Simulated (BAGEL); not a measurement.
# AlH3Br− (SMILES [AlH3-][Br]): HF/def2-TZVP (density fitting with qzvpp-jkfit)

What is the energy change on altering one bond length of AlH3Br− at HF/def2-TZVP (density fitting with qzvpp-jkfit)? 

The results are computed with BAGEL 1.2.2.

7 further runs of the same task are left out: 2 for a known fault of the program, 4 that didn't finish, 1 set aside as unsound or not needed.

## Step 1: The molecule

AlH3Br− has 5 atoms, charge -1, and is taken as a singlet. SMILES: `[AlH3-][Br]`. The shape comes from GFN2-xTB, which is rough for such elements, and wasn't checked as a minimum.

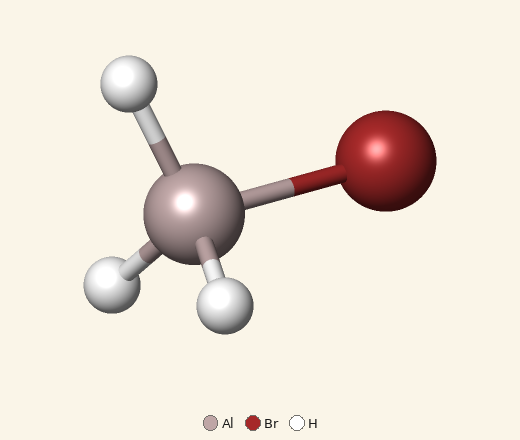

Viewed from a chosen angle; aluminium light grey, bromine red, hydrogen white.

## Step 2: The energy at HF/def2-TZVP (density fitting with qzvpp-jkfit)

File calc.json:

```json
{ "bagel" : [

{
  "title" : "molecule",
  "basis" : "def2-tzvp.json",
  "df_basis" : "qzvpp-jkfit",
  "angstrom" : true,
  "geometry" : [
    { "atom" : "Al", "xyz" : [    0.111890,   -0.001540,   -0.142390 ] },
    { "atom" : "Br", "xyz" : [   -1.314590,    0.020460,    1.667290 ] },
    { "atom" : "H", "xyz" : [    0.134100,    1.487580,   -0.738230 ] },
    { "atom" : "H", "xyz" : [   -0.483530,   -1.058610,   -1.191520 ] },
    { "atom" : "H", "xyz" : [    1.552130,   -0.447890,    0.404850 ] }
  ]
},
{
  "title" : "hf",
  "charge" : -1
},
{
  "title" : "print",
  "file" : "orbitals.molden",
  "orbitals" : true
}

]}
```

The basis set def2-TZVP is read from a file made from the Basis Set Exchange's data (not shown).

Command:

```console
$ BAGEL_NUM_THREADS=1 BAGEL calc.json > calc.out
```

The program printed:

```text
* using 1 threads per process

  ===============================================================
  ===============================================================

  *** Geometry ***

  { "atom" : "Al", "xyz" : [      0.211441,     -0.002910,     -0.269078 ] },
  { "atom" : "Br", "xyz" : [     -2.484215,      0.038664,      3.150721 ] },
  { "atom" : "H", "xyz" : [      0.253412,      2.811119,     -1.395053 ] },
  { "atom" : "H", "xyz" : [     -0.913739,     -2.000483,     -2.251646 ] },
  { "atom" : "H", "xyz" : [      2.933101,     -0.846389,      0.765056 ] },

  Number of auxiliary basis functions:      448

  Since a DF basis is specified, we compute 2- and 3-index integrals:
    o Being stored without compression. Storage requirement is 0.038 GB

  Number of basis functions:      103
  Number of electrons      :       51

    * METHOD: MOLECULE                             0.24

  *** RHF ***

  === Nuclear Repulsion ===
   135.4911885057

      * DIIS with orbital gradients will be used.

  === RHF iteration (def2-tzvp.json) ===
      0      -2816.15227387          0.00609562           0.09
      1      -2816.18217458          0.00225836           0.08
      2      -2816.18489243          0.00084229           0.08
      3      -2816.18531538          0.00010776           0.08
      4      -2816.18532540          0.00002807           0.08
      5      -2816.18532614          0.00000862           0.08
      6      -2816.18532621          0.00000219           0.08
      7      -2816.18532622          0.00000060           0.08
      8      -2816.18532622          0.00000017           0.08
      9      -2816.18532622          0.00000005           0.08
     10      -2816.18532622          0.00000001           0.08
     11      -2816.18532622          0.00000000           0.08
    * SCF iteration converged.

    * Permanent dipole moment:
           (    1.037194,    -0.016573,    -1.314090) a.u.

    * METHOD: HF                                   1.25

    * METHOD: PRINT                                0.02

  ===============================================================
```

Wall time 1.7 s (1 thread of Arm Neoverse V1, shared host); peak memory 0.14 GiB.

## Step 3: The distorted shape, same level

File job.json:

```json
{ "bagel": [

{
  "title": "molecule",
  "basis": "def2-tzvp.json",
  "df_basis": "qzvpp-jkfit",
  "angstrom": true,
  "geometry": [
    { "atom": "Al", "xyz": [    0.825128,   -0.012540,   -1.047227 ] },
    { "atom": "Br", "xyz": [   -1.314590,    0.020460,    1.667290 ] },
    { "atom": "H", "xyz": [    0.847338,    1.476580,   -1.643067 ] },
    { "atom": "H", "xyz": [    0.229708,   -1.069610,   -2.096357 ] },
    { "atom": "H", "xyz": [    2.265368,   -0.458890,   -0.499987 ] }
  ]
},
{ "title": "hf", "charge": -1 },
{ "title": "print", "file": "orbitals.molden", "orbitals": true }

]}
```

The basis set def2-TZVP is read from a file made from the Basis Set Exchange's data (not shown).

Command:

```console
$ BAGEL_NUM_THREADS=1 BAGEL job.json > job.out
```

The program printed:

```text
* using 1 threads per process

  ===============================================================
  ===============================================================

  *** Geometry ***

  { "atom" : "Al", "xyz" : [      1.559266,     -0.023697,     -1.978972 ] },
  { "atom" : "Br", "xyz" : [     -2.484215,      0.038664,      3.150721 ] },
  { "atom" : "H", "xyz" : [      1.601237,      2.790332,     -3.104947 ] },
  { "atom" : "H", "xyz" : [      0.434085,     -2.021270,     -3.961541 ] },
  { "atom" : "H", "xyz" : [      4.280925,     -0.867176,     -0.944838 ] },

  Number of auxiliary basis functions:      448

  Since a DF basis is specified, we compute 2- and 3-index integrals:
    o Being stored without compression. Storage requirement is 0.038 GB

  Number of basis functions:      103
  Number of electrons      :       51

    * METHOD: MOLECULE                             0.24

  *** RHF ***

  === Nuclear Repulsion ===
    96.3107855326

      * DIIS with orbital gradients will be used.

  === RHF iteration (def2-tzvp.json) ===
      0      -2816.10008661          0.00680357           0.09
      1      -2816.14480638          0.00315555           0.09
      2      -2816.15072016          0.00089473           0.09
      3      -2816.15125063          0.00013955           0.09
      4      -2816.15127263          0.00002347           0.09
      5      -2816.15127334          0.00000650           0.09
      6      -2816.15127339          0.00000230           0.09
      7      -2816.15127340          0.00000070           0.09
      8      -2816.15127340          0.00000014           0.09
      9      -2816.15127340          0.00000005           0.09
     10      -2816.15127340          0.00000001           0.08
     11      -2816.15127340          0.00000000           0.09
    * SCF iteration converged.

    * Permanent dipole moment:
           (    0.131330,    -0.002524,    -0.164938) a.u.

    * METHOD: HF                                   1.34

    * METHOD: PRINT                                0.02

  ===============================================================
```

Run time: 1.8 s. Hardware: 1 thread of Arm Neoverse V1, shared host; peak memory 0.14 GiB.

## Step 4: Summary of results

At HF/def2-TZVP (density fitting with qzvpp-jkfit):

| quantity | value |
| --- | --- |
| first shape: total energy | -2816.18533 Eh |
| first shape: HOMO energy | -5.48 eV |
| first shape: LUMO energy | 7.70 eV |
| first shape: HOMO–LUMO gap (to an unbound level, set by the basis) | 13.18 eV |
| distorted shape: total energy | -2816.15127 Eh |
| distorted shape: HOMO energy | -5.00 eV |
| distorted shape: LUMO energy | 5.51 eV |
| distorted shape: HOMO–LUMO gap (to an unbound level, set by the basis) | 10.51 eV |
| energy change with the Al1–Br2 bond stretched from 2.304 to 3.457 Å | 0.927 eV |

With the Al1–Br2 bond stretched from 2.304 to 3.457 Å the energy rises by 0.93 eV (21.4 kcal/mol). The first shape isn't relaxed at this level, so the change isn't measured from a minimum.
